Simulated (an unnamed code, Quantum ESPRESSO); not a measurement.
**Quantum ESPRESSO and the unnamed code on the carriers of KCuBr2 (invented, CuAu-ordered zincblende type)**

How far can the band-edge numbers of KCuBr2 (invented, CuAu-ordered zincblende type) be trusted? Compute them twice, with different programs.

Calculated with Quantum ESPRESSO 7.5 and the unnamed code; DFT PBEsol, scalar-relativistic, plane waves, GBRV ultrasoft pseudopotentials, in the first sound run; inputs show where later runs differ.

**1. The structure**

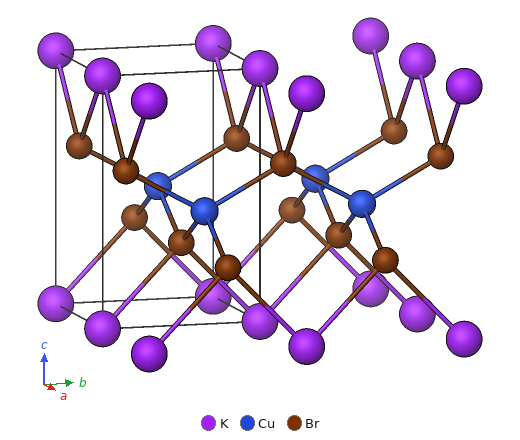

Start, viewed slightly off an axis; potassium purple, copper blue, bromine brown. 2×2×1 cells are drawn. Some periodic images of atoms are drawn too.

**2. Ground state, Quantum ESPRESSO**

The self-consistent density of the unstrained cell, on which its band runs build.

Contents of scf.in:

```
 &control
    calculation='scf',
    prefix='x',
    outdir='./tmp',
    pseudo_dir='./pseudo',
    tprnfor=.true.,
    tstress=.true.,
 /
 &system
    ibrav=0,
    nat=4,
    ntyp=3,
    ecutwfc=45.0,
    ecutrho=270.0,
    occupations='fixed',
    nbnd=23,
 /
 &electrons
    conv_thr=1.0d-12,
    mixing_beta=0.7,
    electron_maxstep=100,
 /
ATOMIC_SPECIES
 K      39.0983  K.upf
 Cu     63.5460  Cu.upf
 Br     79.9040  Br.upf
CELL_PARAMETERS angstrom
     4.331006097    0.000000000    0.000000000
     0.000000000    4.331006097    0.000000000
     0.000000000    0.000000000    6.757714634
ATOMIC_POSITIONS crystal
 K      0.000000000   0.000000000   0.000000000
 Cu     0.500000000   0.500000000   0.500000000
 Br     0.000000000   0.500000000   0.326277765
 Br     0.500000000   0.000000000   0.673722235
K_POINTS automatic
 6 6 4 0 0 0
```

Launch:

```bash
$ OMP_NUM_THREADS=1 mpirun -n 4 pw.x -nk 4 -in scf.in > scf.out
```

The log of the run:

```text
Program PWSCF v.7.5

     This program is part of the open-source Quantum ESPRESSO suite
     for quantum simulation of materials; please cite
         "P. Giannozzi et al., J. Phys.:Condens. Matter 21 395502 (2009);
         "P. Giannozzi et al., J. Phys.:Condens. Matter 29 465901 (2017);
         "P. Giannozzi et al., J. Chem. Phys. 152 154105 (2020);
     in publications or presentations arising from this work. More details at

     Message from routine setup:
     using ibrav=0 with symmetry is DISCOURAGED, use correct ibrav instead

     G-vector sticks info
     --------------------
     sticks:   dense  smooth     PW     G-vecs:    dense   smooth      PW
     Sum        1449     965    293                64091    34939    5641

     Using Slab Decomposition

     bravais-lattice index     =            0
     lattice parameter (alat)  =       8.1844  a.u.
     unit-cell volume          =     855.4094 (a.u.)^3
     number of atoms/cell      =            4
     number of atomic types    =            3
     number of electrons       =        42.00
     number of Kohn-Sham states=           23
     kinetic-energy cutoff     =      45.0000  Ry
     charge density cutoff     =     270.0000  Ry
     scf convergence threshold =      1.0E-12
     mixing beta               =       0.7000
     number of iterations used =            8  plain     mixing
     Exchange-correlation= SLA  PW   PSX  PSC
                           (   1   4  10   8   0   0   0)

     celldm(1)=   8.184415  celldm(2)=   0.000000  celldm(3)=   0.000000
     celldm(4)=   0.000000  celldm(5)=   0.000000  celldm(6)=   0.000000

     crystal axes: (cart. coord. in units of alat)
               a(1) = (   1.000000   0.000000   0.000000 )
               a(2) = (   0.000000   1.000000   0.000000 )
               a(3) = (   0.000000   0.000000   1.560311 )

     reciprocal axes: (cart. coord. in units 2 pi/alat)
               b(1) = (  1.000000  0.000000  0.000000 )
               b(2) = (  0.000000  1.000000  0.000000 )
               b(3) = (  0.000000  0.000000  0.640898 )

     PseudoPot. # 1 for K  read from file:
     ./pseudo/K.upf
     Pseudo is Ultrasoft + core correction, Zval =  9.0
     Using radial grid of  841 points,  6 beta functions with:
                l(1) =   0
                l(2) =   0
                l(3) =   1
                l(4) =   1
                l(5) =   2
                l(6) =   2
     Q(r) pseudized with  6 coefficients,  rinner =    1.500   1.500   1.500
                                                       1.500   1.500

     PseudoPot. # 2 for Cu read from file:
     ./pseudo/Cu.upf
     Pseudo is Ultrasoft + core correction, Zval = 19.0
     Using radial grid of  867 points,  6 beta functions with:
                l(1) =   0
                l(2) =   0
                l(3) =   1
                l(4) =   1
                l(5) =   2
                l(6) =   2
     Q(r) pseudized with  8 coefficients,  rinner =    1.150   1.150   1.150
                                                       1.150   1.150

     PseudoPot. # 3 for Br read from file:
     ./pseudo/Br.upf
     Pseudo is Ultrasoft + core correction, Zval =  7.0
     Using radial grid of  879 points,  6 beta functions with:
                l(1) =   0
                l(2) =   0
                l(3) =   1
                l(4) =   1
                l(5) =   2
                l(6) =   2
     Q(r) pseudized with  8 coefficients,  rinner =    1.200   1.200   1.200
                                                       1.200   1.200

     atomic species   valence    mass     pseudopotential
     K                 9.00    39.09830     K ( 1.00)
     Cu               19.00    63.54600     Cu( 1.00)
     Br                7.00    79.90400     Br( 1.00)

      8 Sym. Ops. (no inversion) found

   Cartesian axes

     site n.     atom                  positions (alat units)
         1        K      tau(   1) = (   0.0000000   0.0000000   0.0000000  )
         2        Cu     tau(   2) = (   0.5000000   0.5000000   0.7801553  )
         3        Br     tau(   3) = (   0.0000000   0.5000000   0.5090946  )
         4        Br     tau(   4) = (   0.5000000   0.0000000   1.0512159  )

     number of k points=    30
                       cart. coord. in units 2pi/alat
        k(    1) = (   0.0000000   0.0000000   0.0000000), wk =   0.0138889
        k(    2) = (   0.0000000   0.0000000   0.1602245), wk =   0.0277778
        k(    3) = (   0.0000000   0.0000000  -0.3204490), wk =   0.0138889
        k(    4) = (   0.0000000   0.1666667   0.0000000), wk =   0.0555556
        k(    5) = (   0.0000000   0.1666667   0.1602245), wk =   0.1111111
        k(    6) = (   0.0000000   0.1666667  -0.3204490), wk =   0.0555556
        k(    7) = (   0.0000000   0.3333333   0.0000000), wk =   0.0555556
        k(    8) = (   0.0000000   0.3333333   0.1602245), wk =   0.1111111
        k(    9) = (   0.0000000   0.3333333  -0.3204490), wk =   0.0555556
        k(   10) = (   0.0000000  -0.5000000   0.0000000), wk =   0.0277778
        k(   11) = (   0.0000000  -0.5000000   0.1602245), wk =   0.0555556
        k(   12) = (   0.0000000  -0.5000000  -0.3204490), wk =   0.0277778
        k(   13) = (   0.1666667   0.1666667   0.0000000), wk =   0.0555556
        k(   14) = (   0.1666667   0.1666667   0.1602245), wk =   0.1111111
        k(   15) = (   0.1666667   0.1666667  -0.3204490), wk =   0.0555556
        k(   16) = (   0.1666667   0.3333333   0.0000000), wk =   0.1111111
[...]
k(   23) = (   0.3333333   0.3333333   0.1602245), wk =   0.1111111
        k(   24) = (   0.3333333   0.3333333  -0.3204490), wk =   0.0555556
        k(   25) = (   0.3333333  -0.5000000   0.0000000), wk =   0.0555556
        k(   26) = (   0.3333333  -0.5000000   0.1602245), wk =   0.1111111
        k(   27) = (   0.3333333  -0.5000000  -0.3204490), wk =   0.0555556
        k(   28) = (  -0.5000000  -0.5000000   0.0000000), wk =   0.0138889
        k(   29) = (  -0.5000000  -0.5000000   0.1602245), wk =   0.0277778
        k(   30) = (  -0.5000000  -0.5000000  -0.3204490), wk =   0.0138889

     Dense  grid:    64091 G-vectors     FFT dimensions: (  45,  45,  72)

     Smooth grid:    34939 G-vectors     FFT dimensions: (  36,  36,  60)

     Initial potential from superposition of free atoms

     starting charge      40.4963, renormalised to      42.0000
     Starting wfcs are   29 randomized atomic wfcs

     per-process dynamical memory:    59.1 Mb

     Self-consistent Calculation

     iteration #  1     ecut=    45.00 Ry     beta= 0.70
     Davidson diagonalization with overlap
[...]
ethr =  1.00E-13,  avg # of iterations =  1.4

     total energy              =    -541.70816140 Ry
     estimated scf accuracy    <          3.1E-11 Ry

     iteration # 21     ecut=    45.00 Ry     beta= 0.70
     Davidson diagonalization with overlap
     ethr =  1.00E-13,  avg # of iterations =  1.8

     total energy              =    -541.70816140 Ry
     estimated scf accuracy    <          1.8E-11 Ry

     iteration # 22     ecut=    45.00 Ry     beta= 0.70
     Davidson diagonalization with overlap
     ethr =  1.00E-13,  avg # of iterations =  1.0

     total energy              =    -541.70816140 Ry
     estimated scf accuracy    <          5.4E-12 Ry

     iteration # 23     ecut=    45.00 Ry     beta= 0.70
     Davidson diagonalization with overlap
     ethr =  1.00E-13,  avg # of iterations =  2.0

     End of self-consistent calculation

          k = 0.0000 0.0000 0.0000 (  4411 PWs)   bands (ev):

  -106.4639 -64.0928 -64.0403 -64.0403 -26.2337 -11.3584 -11.1384  -9.8174
    -9.8174  -9.5500  -0.3546   0.0492   0.0492   0.5711   1.2599   1.2599
     2.8111   2.9633   3.7864   3.7864   3.8147   5.0803   7.0028

          k = 0.0000 0.0000 0.1602 (  4371 PWs)   bands (ev):

  -106.4639 -64.0928 -64.0403 -64.0403 -26.2337 -11.4392 -11.0343  -9.8173
    -9.8173  -9.5746  -0.2813   0.0428   0.0428   0.4357   1.2628   1.2628
     2.8112   2.9544   3.7126   3.7999   3.7999   5.5847   7.1494

          k = 0.0000 0.0000-0.3204 (  4372 PWs)   bands (ev):

  -106.4639 -64.0928 -64.0403 -64.0403 -26.2337 -11.4912 -10.9579  -9.8172
    -9.8172  -9.6007  -0.1699   0.0365   0.0365   0.2649   1.2656   1.2656
     2.8114   2.9460   3.6479   3.8134   3.8134   6.3944   6.8777

          k = 0.0000 0.1667 0.0000 (  4373 PWs)   bands (ev):

  -106.4639 -64.0928 -64.0403 -64.0403 -26.2325 -11.3263 -11.1341  -9.8228
    -9.8153  -9.5690  -0.5008   0.0141   0.0709   0.5634   1.1205   1.2448
     2.8849   2.9347   3.4713   3.7484   3.8247   5.6317   7.3793

          k = 0.0000 0.1667 0.1602 (  4367 PWs)   bands (ev):

  -106.4639 -64.0928 -64.0403 -64.0403 -26.2325 -11.3976 -11.0456  -9.8207
    -9.8152  -9.5890  -0.4804   0.0189   0.0660   0.4583   1.1673   1.2456
     2.8854   2.9294   3.4713   3.7606   3.8049   5.9938   7.4494

          k = 0.0000 0.1667-0.3204 (  4350 PWs)   bands (ev):

  -106.4639 -64.0928 -64.0403 -64.0402 -26.2325 -11.4437 -10.9817  -9.8181
    -9.8151  -9.6101  -0.4585   0.0329   0.0612   0.3538   1.2034   1.2465
     2.8859   2.9244   3.4689   3.7729   3.7951   6.6197   7.1137

          k = 0.0000 0.3333 0.0000 (  4356 PWs)   bands (ev):

  -106.4639 -64.0928 -64.0403 -64.0402 -26.2301 -11.2549 -11.1329  -9.8141
    -9.8112  -9.6250  -0.9148   0.1042   0.1163   0.4696   1.0269   1.2134
     2.8499   3.0678   3.1682   3.6375   3.7381   6.5496   7.8378

          k = 0.0000 0.3333 0.1602 (  4356 PWs)   bands (ev):

  -106.4639 -64.0928 -64.0403 -64.0402 -26.2301 -11.2959 -11.0873  -9.8116
    -9.8111  -9.6317  -0.9131   0.0288   0.1145   0.4490   1.1369   1.2101
     2.8506   3.0699   3.1765   3.6465   3.7498   6.5639   7.8822

          k = 0.0000 0.3333-0.3204 (  4364 PWs)   bands (ev):

[...]
2.8512   3.0718   3.1849   3.6555   3.7622   6.5589   8.0015

          k = 0.0000-0.5000 0.0000 (  4346 PWs)   bands (ev):

[...]
2.7808   3.0458   3.2061   3.5356   3.7014   7.0877   8.2472

          k = 0.0000-0.5000 0.1602 (  4346 PWs)   bands (ev):

[...]
2.7845   3.0509   3.2104   3.5416   3.7189   6.7725   8.2393

          k = 0.0000-0.5000-0.3204 (  4376 PWs)   bands (ev):

[...]
2.7880   3.0564   3.2145   3.5475   3.7378   6.5458   8.3941

          k = 0.1667 0.1667 0.0000 (  4363 PWs)   bands (ev):

[...]
2.8781   2.9540   3.3985   3.5125   3.8039   6.1453   7.7961

          k = 0.1667 0.1667 0.1602 (  4362 PWs)   bands (ev):

[...]
2.8804   2.9527   3.3861   3.5513   3.7937   6.4413   7.8124

          k = 0.1667 0.1667-0.3204 (  4344 PWs)   bands (ev):

[...]
2.8822   2.9517   3.3765   3.5873   3.7853   7.0749   7.2702

          k = 0.1667 0.3333 0.0000 (  4349 PWs)   bands (ev):

[...]
2.8378   3.0215   3.1513   3.4017   3.6695   7.0280   8.0446

          k = 0.1667 0.3333 0.1602 (  4361 PWs)   bands (ev):

[...]
k = 0.1667 0.3333-0.3204 (  4362 PWs)   bands (ev):

[...]
k = 0.1667-0.5000 0.0000 (  4344 PWs)   bands (ev):

[...]
k = 0.1667-0.5000 0.1602 (  4358 PWs)   bands (ev):

[...]
k = 0.1667-0.5000-0.3204 (  4360 PWs)   bands (ev):

[...]
k = 0.3333 0.3333 0.0000 (  4362 PWs)   bands (ev):

[...]
k = 0.3333 0.3333 0.1602 (  4358 PWs)   bands (ev):

[...]
2.7986   2.9646   2.9720   3.3021   3.4566   7.5498   8.3863

          k = 0.3333 0.3333-0.3204 (  4336 PWs)   bands (ev):

[...]
2.8033   2.9659   2.9673   3.3290   3.4384   7.9327   8.3500

          k = 0.3333-0.5000 0.0000 (  4380 PWs)   bands (ev):

[...]
2.7784   2.8373   2.9353   3.2655   3.3873   7.5258   7.9545

          k = 0.3333-0.5000 0.1602 (  4370 PWs)   bands (ev):

[...]
2.7824   2.8348   2.9329   3.2946   3.3606   7.7133   8.1710

          k = 0.3333-0.5000-0.3204 (  4360 PWs)   bands (ev):

  -106.4639 -64.0928 -64.0403 -64.0403 -26.2253 -11.1339 -11.1189  -9.8213
    -9.7825  -9.7105  -1.2944  -0.0654   0.0940   0.6444   0.7081   1.3173
     2.7869   2.8326   2.9303   3.3213   3.3347   8.0748   8.3772

          k =-0.5000-0.5000 0.0000 (  4384 PWs)   bands (ev):

  -106.4639 -64.0928 -64.0403 -64.0403 -26.2241 -11.1127 -11.1127  -9.7724
    -9.7724  -9.7724  -1.4484  -0.0968   0.0093   0.7131   0.7131   1.5203
     2.7713   2.7842   2.7842   3.2731   3.2844   7.4658   7.9320

          k =-0.5000-0.5000 0.1602 (  4372 PWs)   bands (ev):

  -106.4639 -64.0928 -64.0403 -64.0403 -26.2241 -11.1112 -11.1112  -9.7749
    -9.7749  -9.7733  -1.4254  -0.0292  -0.0092   0.7177   0.7177   1.3781
     2.7772   2.7835   2.7835   3.2327   3.3157   7.8049   8.0418

          k =-0.5000-0.5000-0.3204 (  4328 PWs)   bands (ev):

  -106.4639 -64.0928 -64.0403 -64.0403 -26.2241 -11.1097 -11.1097  -9.7773
    -9.7773  -9.7739  -1.4012  -0.0688   0.0970   0.7222   0.7222   1.2208
     2.7830   2.7830   2.7838   3.1939   3.3439   8.1701   8.1723

     highest occupied, lowest unoccupied level (ev):     3.8247    5.0803

!    total energy              =    -541.70816140 Ry
     estimated scf accuracy    <          8.9E-13 Ry

     The total energy is the sum of the following terms:
     one-electron contribution =    -516.53995138 Ry
     hartree contribution      =     270.31854649 Ry
     xc contribution           =     -86.83921843 Ry
     ewald contribution        =    -208.64753807 Ry

     convergence has been achieved in  23 iterations

     Forces acting on atoms (cartesian axes, Ry/au):

     atom    1 type  1   force =     0.00000000    0.00000000    0.00000000
     atom    2 type  2   force =     0.00000000    0.00000000    0.00000000
     atom    3 type  3   force =     0.00000000    0.00000000   -0.00001627
     atom    4 type  3   force =     0.00000000    0.00000000    0.00001627

     Total force =     0.000023     Total SCF correction =     0.000001

     Computing stress (Cartesian axis) and pressure

          total   stress  (Ry/bohr**3)                   (kbar)     P=       -0.42
  -0.00000424   0.00000000   0.00000000           -0.62        0.00        0.00
   0.00000000  -0.00000424   0.00000000            0.00       -0.62        0.00
   0.00000000   0.00000000  -0.00000008            0.00        0.00       -0.01

     Writing all to output data dir ./tmp/x.save/ :
     XML data file, charge density, pseudopotentials, collected wavefunctions

   JOB DONE.
```

It took 44 s on 4 MPI ranks of Arm Neoverse V2, shared host; peak memory 0.14 GiB; 2.9 min of CPU time.

This step gave:

* free energy: -7370.3150 eV
* energy per atom: -1842.5788 eV
* volume per atom: 31.69 Å³
* pressure: -0.04167 GPa
* gap on the ground-state mesh: 1.256 eV

At this level the gap is 1.26 eV on the k-mesh of the self-consistent run, which can miss the band edges.

(Continued in part 2 of 4.)

[Launcher and loader lines and one remark on files are left out of these logs.]

[Logs are printed without paths, hosts, clocks, repeated set-up lines and the standing remarks that a program may print on its own settings, such as how far it seeks lower states.]

[Hosts, paths, dates, database ids (printed as entryN), source tags and the programs' standing remarks are cut or masked in the printed files.]
